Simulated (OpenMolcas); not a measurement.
# A workflow on SiH3O (SMILES O[SiH2])

Aim: a single-point energy (ROHF/STO-3G), then the energy (CASSCF(3,3)/STO-3G), then a single-point energy (CASPT2(3,3)/STO-3G), then the energy (SC-NEVPT2(3,3)/STO-3G), then a single-point energy (MRCI(3,3)/STO-3G) of SiH3O. 

The calculation is run with OpenMolcas 26.06.

1 further run of the same task is left out (set aside as unsound or not needed).

## (1) The system as given

SiH3O: 5 atoms, total charge 0, spin state doublet. As SMILES, `O[SiH2]`. The Si2–H4 distance was set to 1.823 Å, away from the relaxed value.

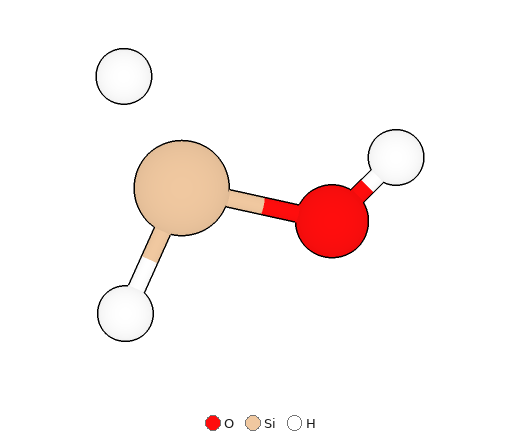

Viewed from a chosen angle; oxygen red, silicon light orange, hydrogen white.

## (2) A single-point energy at ROHF/STO-3G (run 1)

step1.input

```
&GATEWAY
  BasLib=$CurrDir
  Coord
  5
  bohr
  O      1.64214555    -0.53835085     1.72940365
  Si     0.59262945     0.92752860    -0.78846744
  H      1.96033763    -2.30883525     1.76028177
  H     -2.35236887    -0.47919675    -1.89116232
  H      0.51318536     3.52418238     0.07207604
  Basis=STO-3G
  Group=NoSym

&SEWARD

&SCF
  UHF
  Spin=2
  Scramble=0.25
  PrOrbitals=1 1

&RASSCF
  FileOrb=$Project.UnaOrb
  Spin=2
  Nactel=1 0 0
  Inactive=12
  Ras2=1
  OutOrbitals=Canonical
  OrbListing=Nothing
```

The basis set STO-3G is read from a file made from the Basis Set Exchange's data (not shown).

On the command line:

```bash
export MOLCAS_MEM=1860
pymolcas step1.input > step1.log
```

Log:

```text
--- Start Module: gateway ---
[...]
--- Stop Module: gateway /rc=_RC_ALL_IS_WELL_ ---
[...]
      Basis functions           17
[...]
--- Start Module: scf ---
[...]
       Convergence after  14 Iterations
[...]
::    Total SCF energy                               -361.0774894822
[...]
      Total spin, S                                     0.5118461456
[...]
--- Stop Module: scf /rc=_RC_ALL_IS_WELL_ ---
--- Start Module: rasscf ---
[...]
      Number of active orbitals                  1
[...]
      Spin quantum number                      0.5
[...]
      Active orbitals                            1
[...]
      Number of CSFs                             1
[...]
      Number of root(s) required                 1
[...]
      Convergence after  9 iterations
[...]
      printout of CI-coefficients larger than  0.05 for root  1
      energy=    -361.075918
      conf/sym  1     Coeff  Weight
             1  u   1.00000 1.00000
      Natural orbitals and occupation numbers for root  1
      sym 1:   1.000000
      ************************************************************************************************************************
      *                                                    Final results                                                     *
[...]
::    RASSCF root number  1 Total energy:   -361.07591841
[...]
      Total electronic charge=   25.000000
      Total            charge=   -0.000000
[...]
      Dipole Moment (debye):
      Origin of the operator (angstrom)=    0.4838    0.2036    0.0624
                   X=  5.6709E-01               Y= -6.9141E-01               Z= -1.0977E+00           Total=  1.4158E+00
      Quadrupole Moment (debye*angstrom):
[...]
--- Stop Module: rasscf /rc=_RC_ALL_IS_WELL_ ---
[...]
```

Run time: 3.3 s. Hardware: 1 thread of Intel Xeon Platinum 8259CL at 2.50GHz (Skylake/Cascade Lake), shared host; peak memory 0.37 GiB.

## (3) A single-point energy at CASSCF(3,3)/STO-3G (run 2)

step2.inp

```
&GATEWAY
 BasLib
 $CurrDir
 Coord
 5
 bohr
 O      1.64214555    -0.53835085     1.72940365
 Si     0.59262945     0.92752860    -0.78846744
 H      1.96033763    -2.30883525     1.76028177
 H     -2.35236887    -0.47919675    -1.89116232
 H      0.51318536     3.52418238     0.07207604
 Basis
 STO-3G
 Group
 NoSym

&SEWARD

&RASSCF
 FileOrb
 $CurrDir/step1.RasOrb
 Spin
 2
 Nactel
 3 0 0
 Inactive
 11
 Ras2
 3
 OrbListing
 Nothing
```

The basis set STO-3G is read from a file made from the Basis Set Exchange's data (not shown).

On the command line:

```bash
export MOLCAS_MEM=1860
pymolcas step2.inp > step2.log
```

Log:

```text
--- Start Module: gateway ---
[...]
--- Stop Module: gateway /rc=_RC_ALL_IS_WELL_ ---
--- Start Module: seward ---
[...]
      Basis functions           17
--- Stop Module: seward /rc=_RC_ALL_IS_WELL_ ---
[...]
--- Start Module: rasscf ---
[...]
      Number of active orbitals                  3
[...]
      Spin quantum number                      0.5
[...]
      Active orbitals                            3
[...]
      Number of CSFs                             8
[...]
      Number of root(s) required                 1
[...]
      Convergence after 10 iterations
[...]
      printout of CI-coefficients larger than  0.05 for root  1
      energy=    -361.104589
      conf/sym  111     Coeff  Weight
             1  2u0   0.98251 0.96532
             5  02u   0.07840 0.00615
             7  u02  -0.07464 0.00557
             8  0u2   0.14572 0.02123
      Natural orbitals and occupation numbers for root  1
      sym 1:   1.938150   1.000563   0.061287
      ************************************************************************************************************************
      *                                                    Final results                                                     *
[...]
::    RASSCF root number  1 Total energy:   -361.10458877
[...]
      Total electronic charge=   25.000000
      Total            charge=   -0.000000
[...]
      Dipole Moment (debye):
      Origin of the operator (angstrom)=    0.4838    0.2036    0.0624
                   X=  3.4263E-01               Y= -7.9893E-01               Z= -1.2031E+00           Total=  1.4843E+00
      Quadrupole Moment (debye*angstrom):
[...]
--- Stop Module: rasscf /rc=_RC_ALL_IS_WELL_ ---
[...]
```

Wall time 2.5 s (1 thread of Intel Xeon Platinum 8259CL at 2.50GHz (Skylake/Cascade Lake), shared host); peak memory 0.37 GiB.

## (4) The energy at CASPT2(3,3)/STO-3G (run 3)

step3.inp

```
>>> EXPORT MOLCAS_PRINT=2
&GATEWAY
BasLib
$CurrDir
Coord
5
bohr
O      1.64214555    -0.53835085     1.72940365
Si     0.59262945     0.92752860    -0.78846744
H      1.96033763    -2.30883525     1.76028177
H     -2.35236887    -0.47919675    -1.89116232
H      0.51318536     3.52418238     0.07207604
Basis
STO-3G
Group
NoSym
&SEWARD
&RASSCF
FileOrb
$CurrDir/step2.RasOrb
Spin
2
Nactel
3 0 0
Inactive
11
Ras2
3
OrbListing
Nothing
&CASPT2
Imaginary
0.1
Frozen
6
```

The basis set STO-3G is read from a file made from the Basis Set Exchange's data (not shown).

On the command line:

```bash
export MOLCAS_MEM=1860
pymolcas step3.inp > step3.log
```

Log:

```text
--- Start Module: gateway ---
[...]
--- Stop Module: gateway /rc=_RC_ALL_IS_WELL_ ---
[...]
      Basis functions           17
[...]
--- Start Module: rasscf ---
[...]
      Number of active orbitals                  3
[...]
      Spin quantum number                      0.5
[...]
      Active orbitals                            3
[...]
      Number of CSFs                             8
[...]
      Number of root(s) required                 1
[...]
      Convergence after  4 iterations
[...]
      printout of CI-coefficients larger than  0.05 for root  1
      energy=    -361.104589
      conf/sym  111     Coeff  Weight
             1  2u0   0.98251 0.96532
             5  02u   0.07840 0.00615
             7  u02  -0.07464 0.00557
             8  0u2   0.14572 0.02123
      Natural orbitals and occupation numbers for root  1
      sym 1:   1.938150   1.000563   0.061287
      ************************************************************************************************************************
      *                                                    Final results                                                     *
[...]
::    RASSCF root number  1 Total energy:   -361.10458877
[...]
      Total electronic charge=   25.000000
      Total            charge=   -0.000000
[...]
      Dipole Moment (debye):
      Origin of the operator (angstrom)=    0.4838    0.2036    0.0624
                   X=  3.4261E-01               Y= -7.9892E-01               Z= -1.2031E+00           Total=  1.4843E+00
      Quadrupole Moment (debye*angstrom):
[...]
--- Stop Module: rasscf /rc=_RC_ALL_IS_WELL_ ---
--- Start Module: caspt2 ---
[...]
 ###    WARNING: User changed nr of frozen orbitals.                         ###
 ###############################################################################
[...]
      E2 (Variational):          -0.0570907903
      Total energy:            -361.1616795594
[...]
      Reference weight:           0.97431
[...]
::    CASPT2 Root  1     Total energy:   -361.16167956
[...]
--- Stop Module: caspt2 /rc=_RC_ALL_IS_WELL_ ---
[...]
```

Wall time 2.4 s (1 thread of Intel Xeon Platinum 8259CL at 2.50GHz (Skylake/Cascade Lake), shared host); peak memory 0.37 GiB.

## (5) The energy at SC-NEVPT2(3,3)/STO-3G (run 4)

step4.inp

```
&GATEWAY
 BASLIB = $CurrDir
 COORD
 5
 bohr
 O      1.64214555    -0.53835085     1.72940365
 Si     0.59262945     0.92752860    -0.78846744
 H      1.96033763    -2.30883525     1.76028177
 H     -2.35236887    -0.47919675    -1.89116232
 H      0.51318536     3.52418238     0.07207604
 BASIS = STO-3G
 GROUP = NoSym

&SEWARD

&RASSCF
 FILEORB = $CurrDir/step2.RasOrb
 SPIN = 2
 NACTEL = 3 0 0
 INACTIVE = 11
 RAS2 = 3
 ORBLISTING = Nothing

&CASPT2
 SC-NEVPT2
 FROZEN = 6
```

The basis set STO-3G is read from a file made from the Basis Set Exchange's data (not shown).

On the command line:

```bash
export MOLCAS_MEM=1860
pymolcas step4.inp > step4.log
```

Log:

```text
--- Start Module: gateway ---
[...]
--- Stop Module: gateway /rc=_RC_ALL_IS_WELL_ ---
[...]
      Basis functions           17
[...]
--- Start Module: rasscf ---
[...]
      Number of active orbitals                  3
[...]
      Spin quantum number                      0.5
[...]
      Active orbitals                            3
[...]
      Number of CSFs                             8
[...]
      Number of root(s) required                 1
[...]
      Convergence after  4 iterations
[...]
      printout of CI-coefficients larger than  0.05 for root  1
      energy=    -361.104589
      conf/sym  111     Coeff  Weight
             1  2u0   0.98251 0.96532
             5  02u   0.07840 0.00615
             7  u02  -0.07464 0.00557
             8  0u2   0.14572 0.02123
      Natural orbitals and occupation numbers for root  1
      sym 1:   1.938150   1.000563   0.061287
      ************************************************************************************************************************
      *                                                    Final results                                                     *
[...]
::    RASSCF root number  1 Total energy:   -361.10458877
[...]
      Total electronic charge=   25.000000
      Total            charge=   -0.000000
[...]
      Dipole Moment (debye):
      Origin of the operator (angstrom)=    0.4838    0.2036    0.0624
                   X=  3.4261E-01               Y= -7.9892E-01               Z= -1.2031E+00           Total=  1.4843E+00
      Quadrupole Moment (debye*angstrom):
[...]
--- Stop Module: rasscf /rc=_RC_ALL_IS_WELL_ ---
--- Start Module: caspt2 ---
[...]
 ###    WARNING: User changed nr of frozen orbitals.                         ###
 ###############################################################################
[...]
      E2 (Variational):          -0.0558517081
[...]
      E2 (Variational):          -0.0557619051
      Total energy:            -361.1603506742
[...]
      Reference weight:           0.97551
[...]
::    SC-NEVPT2 Root  1     Total energy:   -361.16035067
[...]
--- Stop Module: caspt2 /rc=_RC_ALL_IS_WELL_ ---
[...]
```

Wall time 2.5 s (1 thread of Intel Xeon Platinum 8259CL at 2.50GHz (Skylake/Cascade Lake), shared host); peak memory 0.37 GiB.

## (6) A single-point energy at MRCI(3,3)/STO-3G (run 5)

step5.inp

```
* H3OSi MRCI
&GATEWAY
BasLib = $CurrDir
Coord
5
bohr
O      1.64214555    -0.53835085     1.72940365
Si     0.59262945     0.92752860    -0.78846744
H      1.96033763    -2.30883525     1.76028177
H     -2.35236887    -0.47919675    -1.89116232
H      0.51318536     3.52418238     0.07207604
Basis = STO-3G
Group = NoSym
&SEWARD
&RASSCF
FileOrb = $CurrDir/step2.RasOrb
Spin = 2
Nactel = 3 0 0
Inactive = 11
Ras2 = 3
OrbListing = Nothing
&MOTRA
LumOrb
Frozen = 6
&GUGA
Electrons = 13
Spin = 2
Inactive = 5
Active = 3
CIAll = 1
&MRCI
SDCI
```

The basis set STO-3G is read from a file made from the Basis Set Exchange's data (not shown).

On the command line:

```bash
export MOLCAS_MEM=1860
pymolcas step5.inp > step5.log
```

Log:

```text
--- Start Module: gateway ---
[...]
--- Stop Module: gateway /rc=_RC_ALL_IS_WELL_ ---
[...]
      Basis functions           17
[...]
      Number of active orbitals                  3
[...]
      Spin quantum number                      0.5
[...]
      Active orbitals                            3
[...]
      Number of CSFs                             8
[...]
      Number of root(s) required                 1
[...]
      Convergence after  4 iterations
[...]
      printout of CI-coefficients larger than  0.05 for root  1
      energy=    -361.104589
      conf/sym  111     Coeff  Weight
             1  2u0   0.98251 0.96532
             5  02u   0.07840 0.00615
             7  u02  -0.07464 0.00557
             8  0u2   0.14572 0.02123
      Natural orbitals and occupation numbers for root  1
      sym 1:   1.938150   1.000563   0.061287
      ************************************************************************************************************************
      *                                                    Final results                                                     *
[...]
::    RASSCF root number  1 Total energy:   -361.10458877
[...]
      Dipole Moment (debye):
      Origin of the operator (angstrom)=    0.4838    0.2036    0.0624
                   X=  3.4261E-01               Y= -7.9892E-01               Z= -1.2031E+00           Total=  1.4843E+00
      Quadrupole Moment (debye*angstrom):
[...]
      *** WARNING: Default frozen orbitals is overwritten by user input.
      *** Default values:   3
[...]
--- Start Module: guga ---
[...]
--- Stop Module: guga /rc=_RC_ALL_IS_WELL_ ---
--- Start Module: mrci ---
[...]
       (But an ACPF correction will be computed)
       USE THE DEFAULT ACPF G-VALUE GFAC=  0.15384615384615385
[...]
                      CI ENERGY:  -361.17790977
[...]
                ACPF CORRECTION:    -0.00322615
[...]
      Total electronic charge=   25.000000
      Total            charge=   -0.000000
[...]
     ACPF CORRECTION:     -0.00322615
[...]
  CI State   1     Total energy:   -361.17790977     QDav:     -0.00384347     QACPF:     -0.00322615
[...]
--- Stop Module: mrci /rc=_RC_ALL_IS_WELL_ ---
[...]
```

It took 2.8 s on 1 thread of Intel Xeon Platinum 8259CL at 2.50GHz (Skylake/Cascade Lake), shared host; peak memory 0.37 GiB.

## (7) Outcome

```
                                                    quantity          value
                            run 1, ROHF/STO-3G: total energy  -361.07592 Eh
                           run 1, ROHF/STO-3G: dipole moment         1.42 D
                     run 2, CASSCF(3,3)/STO-3G: total energy  -361.10459 Eh
   run 2, CASSCF(3,3)/STO-3G: dipole moment (CASSCF density)         1.48 D
                     run 3, CASPT2(3,3)/STO-3G: total energy  -361.16168 Eh
   run 3, CASPT2(3,3)/STO-3G: dipole moment (CASSCF density)         1.48 D
                  run 4, SC-NEVPT2(3,3)/STO-3G: total energy  -361.16035 Eh
run 4, SC-NEVPT2(3,3)/STO-3G: dipole moment (CASSCF density)         1.48 D
                       run 5, MRCI(3,3)/STO-3G: total energy  -361.17791 Eh
     run 5, MRCI(3,3)/STO-3G: dipole moment (CASSCF density)         1.48 D
```

In words: Mulliken charges (run 1, ROHF/STO-3G) run from -0.50 on O1 to +0.67 on Si2. Mulliken charges (run 4, SC-NEVPT2(3,3)/STO-3G) of the CASSCF density run from -0.50 on O1 to +0.64 on Si2. Mulliken charges (run 5, MRCI(3,3)/STO-3G) of the CASSCF density run from -0.50 on O1 to +0.64 on Si2; they depend strongly on the basis.
